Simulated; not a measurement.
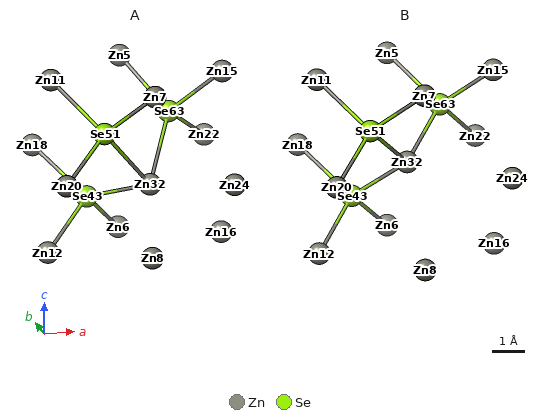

Two geometries of a defect cell of composition Zn32Se31 (cell charge −1), drawn at one scale. One is the start of a relaxation, the other its converged end. The picture is a ball-and-stick view of the atoms within 4.2 Å of the atom that moves most (axes of the cell of the calculation (origin shifted)), seen slightly off an axis.

Level of theory: DFT, PBEsol, PAW, plane waves. (plane-wave cutoff 420 eV; k-point mesh 1 × 1 × 1; mesh shifted by (0.25, 0.25, 0.25); collinear spin; atoms relaxed in a fixed cell; force threshold 0.03 eV/Å; at most 80 steps)

Question: Which geometry has the lower energy?

Answer: Structure A is the relaxed one. The atom that moves furthest is Zn32 (0.90 Å along [1 −2 −2]). By element the largest moves are Zn 0.90 Å, Se 0.24 Å. The cell doesn't change. Among the contacts that change: Zn32–Se63 2.419 → 2.809 Å, Zn32–Se43 2.447 → 2.625 Å, Zn32–Se51 2.487 → 2.625 Å, Zn22–Se63 2.484 → 2.429 Å. Bond angles that change, for instance: Se43–Zn32–Se63 110.1° → 86.2°, Se51–Zn32–Se63 108.2° → 86.2°, Zn11–Se51–Zn32 110.7° → 129.0°. The energy falls by 1.347 eV per cell of the calculation in 11 geometry steps. Largest force component: 0.6 eV/Å at the start, 0.0087 eV/Å at the end. Cost: 15 s on 1 × NVIDIA GB200 with 8 threads of Arm Neoverse-V2, peak memory 2.2 GiB.

Limits of the set-up: the cell is charged, on a uniform background, and energies carry no finite-size correction.
